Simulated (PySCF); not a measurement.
CaAt (doublet)

```xyz
2

Ca    0.0000    0.0000   -2.4548
At    0.0000    0.0000    0.4672
```

Core potentials replace the inner electrons of At.

Level of theory: PBE0/def2-SVP, non-relativistic Hamiltonian with scalar-relativistic core potentials where named, at a bond length of 2.922 Å in PySCF 2.14.0.

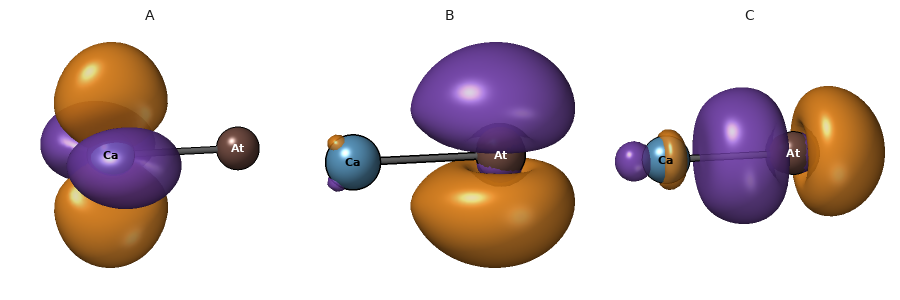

Figure 1. Three frontier β-spin orbitals, each drawn at the value that holds 80 % of its norm (orange and purple are the two phases), in no order; of a degenerate pair one member is drawn.

Name the orbitals and rank them from lowest to highest energy.

Orbital C: σ, occupied in this spin, −7.33 eV; mainly on At (85 %).
Orbital B: π, occupied in this spin, −6.52 eV; mainly on At (95 %).
Orbital A: δ, empty in this spin, −0.53 eV; almost wholly on Ca.

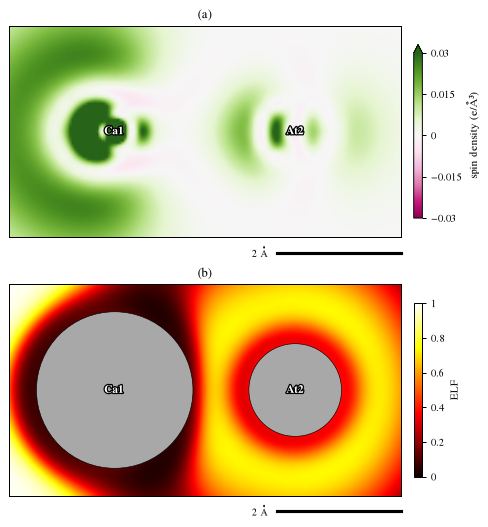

Figure 2. (a) spin density; (b) electron localisation function on a plane that holds the molecular axis. Grey discs cover the atomic cores in the ELF map.

Interpret the plot.

- The plane passes through Ca and At nuclei.
- Ca–At (2.92 Å): the ELF peaks at about 0.65 in the valence shell of At, 1.3 Å from its nucleus, and is about 0.55 at the midpoint.
- The unpaired spin (1 electron) lies mostly on Ca1 (about 0.9), in electrons by Hirshfeld's partition.

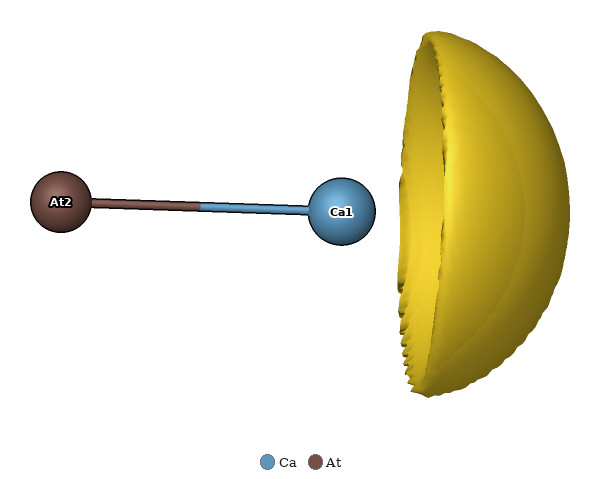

Figure 3. Isosurface of the electron localisation function at 0.8 (yellow), seen from one side. Only the valence region is drawn (cores and ρ < 0.01 e/Å³ removed).

What do the ELF domains correspond to?

At this value the surface marks out one region wrapped around Ca (its valence shell).

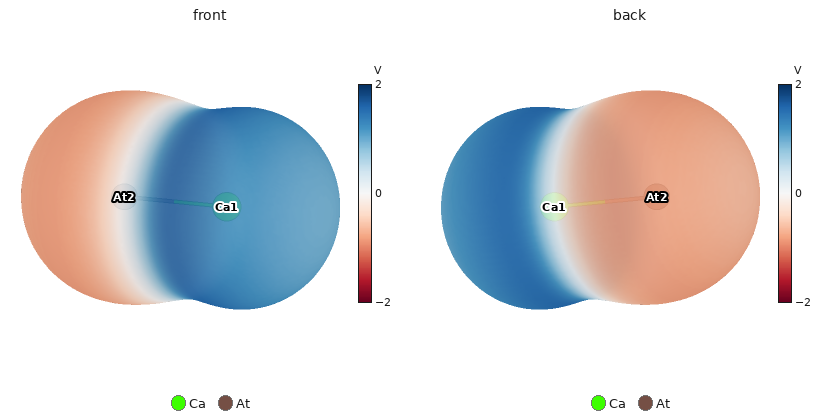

Figure 4. The electrostatic potential painted on the density surface at 0.001 e/bohr³, seen from the front and from behind; red is negative and blue positive.

Where is the surface potential most negative and most positive?

The most negative region (about −0.8 V, or −18 kcal/mol for a unit charge) lies over At2, the most positive (about +1.6 V, or +37 kcal/mol for a unit charge) over Ca1.
